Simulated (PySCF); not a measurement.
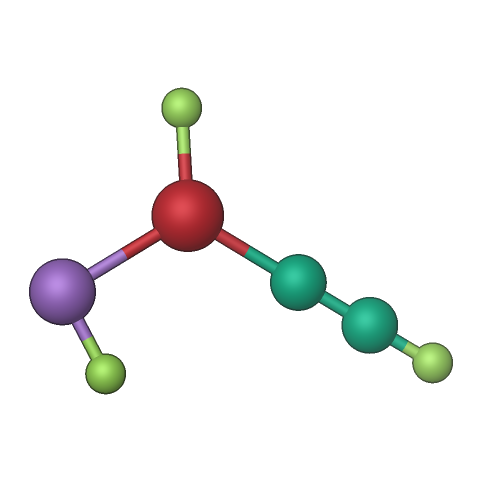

The picture comes from a calculation with PySCF.

Every bond is drawn as one stick, whatever its order. Colours: carbon teal, aluminium red, sulfur purple, hydrogen green.

Describe the molecule.

The molecule is C₂H₃AlS. This geometry has Cs symmetry. All atoms lie on one plane. Coordination: 2 C linear; 1 Al trigonal planar; 1 S bent.

Timing: the PySCF run behind this (7 atoms in its input) took 59 s of wall time on 2 threads of Intel Xeon at 2.6 GHz. The host was shared with other jobs.
